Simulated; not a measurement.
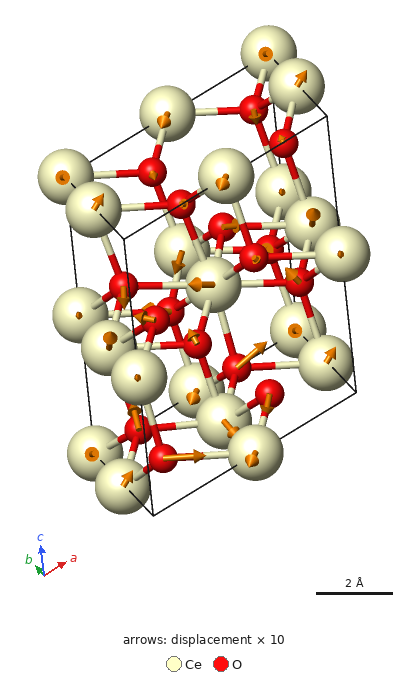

This is a relaxation of crystalline CeO₂ (a generated structure, set up in P1). The starting structure is drawn; orange arrows show the displacements, 10 times their true length.

The picture is a ball-and-stick view of the cell of the calculation, reduced to other axes, seen slightly off an axis. Lengths and directions refer to the drawn axes.

Computed with an electronic-structure code, DFT PBE+U, scalar-relativistic, plane waves, PAW. Settings: plane-wave cutoff 420 eV; k-point mesh 2 × 2 × 2; occupations gaussian; smearing width 0.02 eV; U Ce 3.5 eV; no spin polarisation; atoms relaxed in a fixed cell; force threshold 0.03 eV/Å; at most 25 steps.

Describe the change and its energy.

The atom that moves furthest is an O atom (0.12 Å roughly along [3 −2 −1]). By element the largest moves are O 0.12 Å, Ce 0.09 Å. The cell doesn't change. Near-neighbour distances that change, for instance: Ce–O 2.512 → 2.370 Å, Ce–O 2.228 → 2.366 Å, Ce–O 2.272 → 2.368 Å, Ce–O 2.462 → 2.369 Å. Bond angles that change, for instance: Ce–O–Ce 115.0° → 109.5°, Ce–O–Ce 114.6° → 109.5°, Ce–O–Ce 104.8° → 109.4°. The space group (tolerance 0.01 Å) goes from P1 (No. 1) to Fm-3m (No. 225). After 2 accepted moves (4 points after the start) the energy has fallen by 25.8 meV per atom. The largest force component goes from 1.3 to 0.0039 eV/Å. The line search rejected the trial step at point 1 of the run. 1 step only repeated the SCF at the same geometry.

Cost: the PBE+U relaxation behind this (24 atoms in its input) needed 45 s (wall time) on 8 threads of Intel Xeon Platinum 8259CL (Skylake/Cascade Lake), with a peak memory of 2.3 GiB. Command: `dft run input.yaml --threads 8 --pin off --max-ram 14336MiB --backend cpu --events-out ev --progress --plain --runs-dir out`. The host was shared, so the time is rough. The program was a development build.
